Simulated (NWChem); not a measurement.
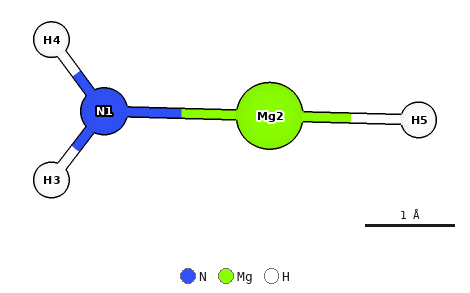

The structure as given in the input (ball-and-stick view, seen at a tilt; atoms are numbered from 1 in the order of the input). Sticks mark near contacts.

## Run report: MgNH₃, property calculation

- system: MgNH₃
- method: B3LYP/6-31G*, RKS (NWChem 7.3.0)

The geometry comes from this level: PBE0-D4/def2-TZVP.

## The input
```
start h3mgn
memory 2200 mb

geometry units angstroms noautosym nocenter noautoz
  N     -0.186700    -0.836100     0.120700
  Mg     0.247800     0.979200    -0.164300
  H     -0.873300    -1.376600    -0.384500
  H      0.223400    -1.451800     0.807300
  H      0.638700     2.611700    -0.420500
end

basis spherical bse
  * library 6-31G*
end

dft
  xc b3lyp
  grid fine
  convergence energy 0.001
  maxiter 100
  mulliken
  noprint "final vectors analysis"
end

property
  dipole
  quadrupole
  mulliken
end

task dft property
```

Hardware: 1 thread of Intel Xeon (Sapphire Rapids), 16 GiB of memory available, shared host.

Command:
```bash
nwchem h3mgn.nw > h3mgn.out
```

## The program's output
```
Northwest Computational Chemistry Package (NWChem) 7.3.0
             --------------------------------------------------------

           Job information
           ---------------

    nwchem branch   = 7.3.0
    use scalapack   = T
    input           = h3mgn.nw
    prefix          = h3mgn.
    data base       = ./h3mgn.db
    status          = startup
    nproc           =        1

           Memory information
           ------------------

    heap     =     72089598 doubles =      550.0 Mbytes
    stack    =     72089595 doubles =      550.0 Mbytes
    global   =    144179200 doubles =     1100.0 Mbytes (distinct from heap & stack)
    total    =    288358393 doubles =     2200.0 Mbytes
    verify   = yes
    hardfail = no

           Directory information
           ---------------------

  0 permanent = .
  0 scratch   = .

                                NWChem Input Module
                                -------------------

 Scaling coordinates for geometry "geometry" by  1.889725989
 (inverse scale =  0.529177249)

                             Geometry "geometry" -> ""
                             -------------------------

 Output coordinates in angstroms (scale by  1.889725989 to convert to a.u.)

  No.       Tag          Charge          X              Y              Z
 ---- ---------------- ---------- -------------- -------------- --------------
    1 N                    7.0000    -0.18670000    -0.83610000     0.12070000
    2 Mg                  12.0000     0.24780000     0.97920000    -0.16430000
    3 H                    1.0000    -0.87330000    -1.37660000    -0.38450000
    4 H                    1.0000     0.22340000    -1.45180000     0.80730000
    5 H                    1.0000     0.63870000     2.61170000    -0.42050000

      Atomic Mass
      -----------

      N                 14.003070
      Mg                23.985040
      H                  1.007825

 Effective nuclear repulsion energy (a.u.)      41.0791538177

            Nuclear Dipole moment (a.u.)
            ----------------------------
        X                 Y               Z
 ---------------- ---------------- ----------------
     3.1284413741    10.7355333411    -2.1248079016

            XYZ format geometry
            -------------------
     5
 geometry
 N                    -0.18670000    -0.83610000     0.12070000
 Mg                    0.24780000     0.97920000    -0.16430000
 H                    -0.87330000    -1.37660000    -0.38450000
 H                     0.22340000    -1.45180000     0.80730000
 H                     0.63870000     2.61170000    -0.42050000

 ==============================================================================
                                internuclear distances
 ------------------------------------------------------------------------------
       center one      |      center two      | atomic units |  angstroms
 ------------------------------------------------------------------------------
    2 Mg               |   1 N                |     3.56820  |     1.88821
    3 H                |   1 N                |     1.90739  |     1.00935
    4 H                |   1 N                |     1.90730  |     1.00930
    5 H                |   2 Mg               |     3.20892  |     1.69809
 ------------------------------------------------------------------------------
                         number of included internuclear distances:          4
 ==============================================================================

 ==============================================================================
                                 internuclear angles
 ------------------------------------------------------------------------------
        center 1       |       center 2       |       center 3       |  degrees
 ------------------------------------------------------------------------------
    2 Mg               |   1 N                |   3 H                |   126.57
    2 Mg               |   1 N                |   4 H                |   126.56
    3 H                |   1 N                |   4 H                |   106.87
    1 N                |   2 Mg               |   5 H                |   179.99
 ------------------------------------------------------------------------------
                            number of included internuclear angles:          4
 ==============================================================================

 Summary of "ao basis" -> "" (spherical)
 ------------------------------------------------------------------------------
       Tag                 Description            Shells   Functions and Types
 ---------------- ------------------------------  ------  ---------------------
 *                           6-31G*                   on all atoms

                              NWChem Property Module
                              ----------------------

  itol2e modified to match energy
  convergence criterion.

                                 NWChem DFT Module
                                 -----------------

                      Basis "ao basis" -> "ao basis" (spherical)
                      -----
  [basis functions not shown]

 Summary of "ao basis" -> "ao basis" (spherical)
 ------------------------------------------------------------------------------
       Tag                 Description            Shells   Functions and Types
 ---------------- ------------------------------  ------  ---------------------
 N                           6-31G*                  6       14   3s2p1d
 Mg                          6-31G*                  8       18   4s3p1d
 H                           6-31G*                  2        2   2s

 Summary of "ao basis" -> "ao basis" (spherical)
 ------------------------------------------------------------------------------
       Tag                 Description            Shells   Functions and Types
 ---------------- ------------------------------  ------  ---------------------
 N                           6-31G*                  6       14   3s2p1d
 Mg                          6-31G*                  8       18   4s3p1d
 H                           6-31G*                  2        2   2s

  Caching 1-el integrals
  itol2e modified to match energy
  convergence criterion.

            General Information
            -------------------
          SCF calculation type: DFT
          Wavefunction type:  closed shell.
          No. of atoms     :     5
          No. of electrons :    22
           Alpha electrons :    11
            Beta electrons :    11
          Charge           :     0
          Spin multiplicity:     1
          Use of symmetry is: off; symmetry adaption is: off
          Maximum number of iterations: 100
          AO basis - number of functions:    38
                     number of shells:    20
          Convergence on energy requested:  1.00D-07
          Convergence on density requested:  1.00D-05
          Convergence on gradient requested:  5.00D-04

              XC Information
              --------------
                         B3LYP Method XC Potential
                     Hartree-Fock (Exact) Exchange  0.200
                        Slater Exchange Functional  0.800 local
                    Becke 1988 Exchange Functional  0.720 non-local
              Lee-Yang-Parr Correlation Functional  0.810
                  VWN I RPA Correlation Functional  0.190 local

             Grid Information
             ----------------
          Grid used for XC integration:  fine
          Radial quadrature: Mura-Knowles
          Angular quadrature: Lebedev.
          Tag              B.-S. Rad. Rad. Pts. Rad. Cut. Ang. Pts.
          ---              ---------- --------- --------- ---------
          N                   0.65       70          10.0       590
          Mg                  1.50      123           8.0       770
          H                   0.35       60          11.0       590
          Grid pruning is: on
          Number of quadrature shells:   373
          Spatial weights used:  Erf1

          Convergence Information
          -----------------------
          Convergence aids based upon iterative change in
          total energy or number of iterations.
          Levelshifting, if invoked, occurs when the
          HOMO/LUMO gap drops below (HL_TOL):  1.00D-02
          DIIS, if invoked, will attempt to extrapolate
          using up to (NFOCK): 10 stored Fock matrices.

                    Damping( 0%)  Levelshifting(0.5)       DIIS
                  --------------- ------------------- ---------------
          dE  on:    start            ASAP                start
          dE off:    2 iters        100 iters           100 iters

      Screening Tolerance Information
      -------------------------------
          Density screening/tol_rho:  1.00D-11
          AO Gaussian exp screening on grid/accAOfunc:  16
          CD Gaussian exp screening on grid/accCDfunc:  20
          XC Gaussian exp screening on grid/accXCfunc:  20
          Schwarz screening/accCoul:  1.00D-08

      Superposition of Atomic Density Guess
      -------------------------------------

 Sum of atomic energies:        -255.38365510

      Non-variational initial energy
      ------------------------------

 Total energy =    -255.767240
 1-e energy   =    -435.844996
 2-e energy   =     138.998602
 HOMO         =      -0.335247
 LUMO         =      -0.033153

   Time after variat. SCF:      0.1

     ---------------------------------------------
      Total Density - Mulliken Population Analysis
     ---------------------------------------------

    Atom       Charge   Shell Charges
 -----------   ------   -------------------------------------------------------
    1 N    7     8.58   2.00  0.83  2.77  0.89  2.08  0.01
    2 Mg  12    11.21   2.00  2.00  5.97  0.57  0.21  0.33  0.07  0.07
    3 H    1     0.57   0.42  0.15
    4 H    1     0.57   0.42  0.15
    5 H    1     1.07   0.42  0.66
   Time prior to 1st pass:      0.1

 Grid_pts file          = ./h3mgn.gridpts.0
 Record size in doubles =  12289        No. of grid_pts per rec  =   3070
 Max. records in memory =    104        Max. recs in file   = *********

           Memory utilization after 1st SCF pass:
           Heap Space remaining (MW):       37.25            37254382
          Stack Space remaining (MW):       72.09            72089220

   convergence    iter        energy       DeltaE   RMS-Dens  Diis-err    time
 ---------------- ----- ----------------- --------- --------- ---------  ------
 d= 0,ls=0.0,diis     1   -256.5670546768 -2.98D+02  3.10D-02  4.54D-01     0.5
 d= 0,ls=0.0,diis     2   -256.4071498790  1.60D-01  2.02D-02  1.66D+00     0.8
 d= 0,ls=0.0,diis     3   -256.6283094727 -2.21D-01  2.48D-03  1.25D-02     1.1
 d= 0,ls=0.0,diis     4   -256.6299969535 -1.69D-03  5.63D-04  3.56D-04     1.5
 d= 0,ls=0.0,diis     5   -256.6300801814 -8.32D-05  7.71D-05  5.08D-06     1.8
  Resetting Diis
 d= 0,ls=0.0,diis     6   -256.6300813418 -1.16D-06  8.05D-06  1.83D-07     2.1
 d= 0,ls=0.0,diis     7   -256.6300813693 -2.75D-08  4.71D-06  8.76D-09     2.4

         Total DFT energy =     -256.630081369271
      One electron energy =     -437.847393432195
           Coulomb energy =      164.734314971851
    Exchange-Corr. energy =      -24.596156726600
 Nuclear repulsion energy =       41.079153817673

 Numeric. integr. density =       22.000000552206

     Total iterative time =      2.3s

     ---------------------------------------------
      Total Density - Mulliken Population Analysis
     ---------------------------------------------

    Atom       Charge   Shell Charges
 -----------   ------   -------------------------------------------------------
    1 N    7     7.97   2.00  0.76  2.48  0.89  1.82  0.02
    2 Mg  12    11.56   2.00  2.00  5.96  0.58  0.50  0.21  0.18  0.13
    3 H    1     0.70   0.51  0.19
    4 H    1     0.70   0.51  0.19
    5 H    1     1.07   0.46  0.61

     -------------------------------------------
      Total Density - Lowdin Population Analysis
     -------------------------------------------

    Atom       Charge   Shell Charges
 -----------   ------   -------------------------------------------------------
    1 N    7     7.58   1.99  0.69  2.33  0.57  1.98  0.03
    2 Mg  12    11.84   2.00  1.97  5.90  0.48  0.66  0.30  0.27  0.25
    3 H    1     0.76   0.47  0.29
    4 H    1     0.76   0.47  0.29
    5 H    1     1.05   0.44  0.61

 center of mass
 --------------
 x =   0.15287860 y =   0.53265030 z =  -0.10359471

 moments of inertia (a.u.)
 ------------------
         150.516896104369         -34.412302983977           3.073575094012
         -34.412302983977          16.551132291348          22.829090378568
           3.073575094012          22.829090378568         154.838901471446

     Multipole analysis of the density
     ---------------------------------

     L   x y z        total         alpha         beta         nuclear
     -   - - -        -----         -----         ----         -------
     0   0 0 0     -0.000000    -11.000000    -11.000000     22.000000

     1   1 0 0     -0.108528     -1.618485     -1.618485      3.128441
     1   0 1 0     -0.453334     -5.594434     -5.594434     10.735533
     1   0 0 1      0.071037      1.097923      1.097923     -2.124808

     2   2 0 0    -12.603690    -10.232434    -10.232434      7.861178
     2   1 1 0     -1.123824    -12.257850    -12.257850     23.391877
     2   1 0 1      1.771074      1.597507      1.597507     -1.423940
     2   0 2 0    -18.047268    -57.631465    -57.631465     97.215662
     2   0 1 1      0.560717      8.097359      8.097359    -15.634001
     2   0 0 2    -12.194840     -8.601285     -8.601285      5.007729

          -------------
          Dipole Moment
          -------------

 Center of charge (in au) is the expansion point
         X =       0.1422019 Y =       0.4879788 Z =      -0.0965822

   Dipole moment        0.4715254250 A.U.
             DMX       -0.1085282017 DMXEFC        0.0000000000
             DMY       -0.4533338199 DMYEFC        0.0000000000
             DMZ        0.0710373395 DMZEFC        0.0000000000
   -EFC- dipole         0.0000000000 A.U.
   Total dipole         0.4715254250 A.U.

   Dipole moment        1.1985071425 Debye(s)
             DMX       -0.2758532585 DMXEFC        0.0000000000
             DMY       -1.1522683449 DMYEFC        0.0000000000
             DMZ        0.1805602716 DMZEFC        0.0000000000
   -EFC- dipole         0.0000000000 DEBYE(S)
   Total dipole         1.1985071425 DEBYE(S)

 1 a.u. = 2.541766 Debyes

          -----------------
          Quadrupole Moment
          -----------------

 Center of charge (in au) is the expansion point
         X =       0.1422019 Y =       0.4879788 Z =      -0.0965822

 < R**2 > = 146.554543 a.u.  ( 1 a.u. = 0.280023 10**(-16) cm**2 )
 ( also called diamagnetic susceptibility )

   Second moments in atomic units

   Component  Electronic+nuclear     Point charges             Total
  --------------------------------------------------------------------------
      XX          -12.5728238171          0.0000000000        -12.5728238171
      YY          -17.6048330588          0.0000000000        -17.6048330588
      ZZ          -12.1811185677          0.0000000000        -12.1811185677
      XY           -1.0063991400          0.0000000000         -1.0063991400
      XZ            1.7504901225          0.0000000000          1.7504901225
      YZ            0.4822679001          0.0000000000          0.4822679001

   Second moments in buckingham(s)

   Component  Electronic+nuclear     Point charges             Total
  --------------------------------------------------------------------------
      XX          -16.9093290527          0.0000000000        -16.9093290527
      YY          -23.6769336339          0.0000000000        -23.6769336339
      ZZ          -16.3825203539          0.0000000000        -16.3825203539
      XY           -1.3535172738          0.0000000000         -1.3535172738
      XZ            2.3542534212          0.0000000000          2.3542534212
      YZ            0.6486074038          0.0000000000          0.6486074038

   Quadrupole moments in atomic units

   Component  Electronic+nuclear     Point charges             Total
  --------------------------------------------------------------------------
      XX            2.3201519961          0.0000000000          2.3201519961
      YY           -5.2278618664          0.0000000000         -5.2278618664
      ZZ            2.9077098703          0.0000000000          2.9077098703
      XY           -1.5095987101          0.0000000000         -1.5095987101
      XZ            2.6257351838          0.0000000000          2.6257351838
      YZ            0.7234018502          0.0000000000          0.7234018502

   Quadrupole moments in buckingham(s)

   Component  Electronic+nuclear     Point charges             Total
  --------------------------------------------------------------------------
      XX            3.1203979413          0.0000000000          3.1203979413
      YY           -7.0310089306          0.0000000000         -7.0310089306
      ZZ            3.9106109894          0.0000000000          3.9106109894
      XY           -2.0302759108          0.0000000000         -2.0302759108
      XZ            3.5313801318          0.0000000000          3.5313801318
      YZ            0.9729111057          0.0000000000          0.9729111057

 1 a.u. = 1.344911 Buckinghams = 1.344911 10**(-26) esu*cm**2

          ----------------------------
          Mulliken population analysis
          ----------------------------

 Total      S,P,D,... shell population
 --------------------------------
    Atom          S        P        D
 --------------------------------------------------------------------------------------
     1 N      3.65107   4.30553   0.01522
     2 Mg     4.78357   6.64033   0.13188
     3 H      0.70116   0.00000   0.00000
     4 H      0.70115   0.00000   0.00000
     5 H      1.07009   0.00000   0.00000

          ----- Total      gross population on atoms ----

              1  N    7.0     7.97182
              2  Mg  12.0    11.55578
              3  H    1.0     0.70116
              4  H    1.0     0.70115
              5  H    1.0     1.07009

          ----- Bond indices -----
  1- 1   0.00000  1- 2   0.99758  1- 3   0.85557  1- 4   0.85556  1- 5   0.02178
  2- 1   0.99758  2- 2   0.00000  2- 3   0.01302  2- 4   0.01302  2- 5   0.96630
  3- 1   0.85557  3- 2   0.01302  3- 3   0.00000  3- 4  -0.00759  3- 5   0.00149
  4- 1   0.85556  4- 2   0.01302  4- 3  -0.00759  4- 4   0.00000  4- 5   0.00149
  5- 1   0.02178  5- 2   0.96630  5- 3   0.00149  5- 4   0.00149  5- 5   0.00000

 Large bond indices
 ------------------
  1   N -  2   Mg   0.99758
  1   N -  3   H    0.85557
  1   N -  4   H    0.85556
  2   Mg-  5   H    0.96630

                                                                Free electrons             Valency
                              Number of         Sum of          + Bond indices         - Bond indices
                Valency     Free electrons    Bond indices     =Mulliken charge     = Net spin population
     1  N       2.73049        5.24133          2.73049           7.97182                -0.00000
     2  Mg      1.98993        9.56585          1.98993          11.55578                -0.00000
     3  H       0.86249       -0.16133          0.86249           0.70116                -0.00000
     4  H       0.86247       -0.16132          0.86247           0.70115                -0.00000
     5  H       0.99105        0.07904          0.99105           1.07009                -0.00000

 Task  times  cpu:        2.4s     wall:        2.4s
 Total times  cpu:        2.5s     wall:        2.5s
```

## Results in brief

- outcome: converged
- total energy: −256.630081 hartree
- basis functions: 38
- dipole moment: 1.20 D
- wall time: 3.3 s
- peak memory: 0.11 GiB
